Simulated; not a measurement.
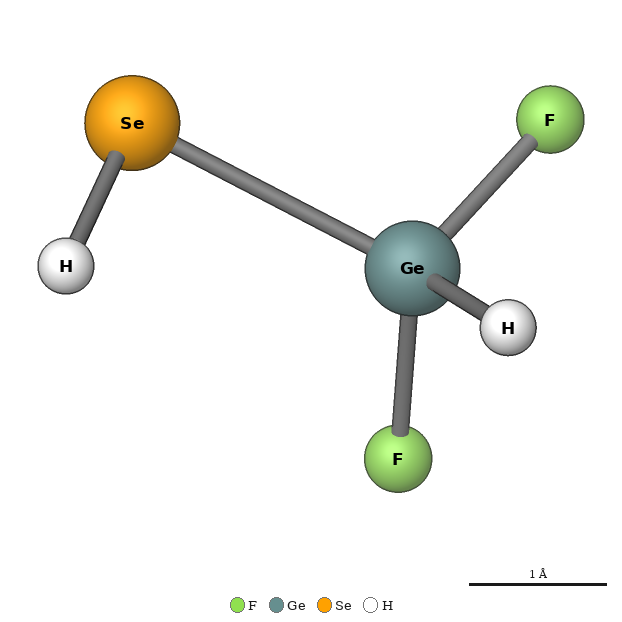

The picture shows the input geometry.

The calculation was set up as follows.

```yaml
crystal:
  periodic: [false, false, false]
  atoms:
    - {symbol: F, position_ang: [1.953266, -0.442243, 0.560317]}
    - {symbol: Ge, position_ang: [0.343141, -0.395718, -0.048963]}
    - {symbol: F, position_ang: [0.527061, -0.410604, -1.763731]}
    - {symbol: Se, position_ang: [-0.529470, 1.626000, 0.677893]}
    - {symbol: H, position_ang: [-0.387961, -1.682538, 0.333566]}
    - {symbol: H, position_ang: [-1.863835, 1.241102, 0.194718]}
basis:
  gaussian: {orbitals: def2-SVP}
hamiltonian: {xc: {name: BLYP}, dispersion: d3bj}
md: {timestep: 2 fs, n_steps: 30, ensemble: nvt_langevin, temperature: 500, initial_velocities: maxwell_boltzmann, friction: 0.01, seed: 814}
```

Command:

```sh
dft run in.yaml --threads 4 --pin off --events-out ev --progress --plain --max-ram 10444MiB
```

What the program printed (its end):

```
mean field -127319.02132676 eV, -4678.8877338263 hartree, gradient 6.6e-5 eV, S^2 0.000000; 1 other end points of the search recorded, 0 dependent functions left out
the calculation of the forces begins
reference -127319.02161184 eV, -4678.8877443025 hartree; 43, 43 occupied and 59, 59 virtual orbitals, 1109 factors
md step    30: t =    60.00 fs  T =   275.6 K  F+E_penalty+E_count = -127319.27982439 eV  E_kin = 0.213741 eV  (28 SCF iters, 3 dispersion substeps)
Total energy: -127319.28010946 eV, -4678.8972439151 hartree
Atom 0 at     1.993715    -0.902140     0.640705 Å, force    -0.615615     0.582552    -0.375540 eV/Å
Atom 1 at     0.370691    -0.538566    -0.022169 Å, force    -0.055339    -0.870596     0.522576 eV/Å
Atom 2 at     0.341311    -0.236094    -1.731546 Å, force     0.422557     0.069431    -0.816343 eV/Å
Atom 3 at    -0.517101     1.573208     0.731511 Å, force    -0.526691    -0.363080    -0.224588 eV/Å
Atom 4 at    -0.263657    -2.000074    -0.005187 Å, force    -0.052606     0.646037     0.344755 eV/Å
Atom 5 at    -1.689737     1.481860    -0.273540 Å, force     0.827694    -0.064344     0.549140 eV/Å
Dipole moment:    -0.432282     0.048398     0.156262 e Å
```

The run converged.

Cost: the calculation behind this (6 atoms in its input) took 22 s (wall time) on 4 threads of Arm Neoverse V2. The host was shared, so the time is rough. The program was a development build.
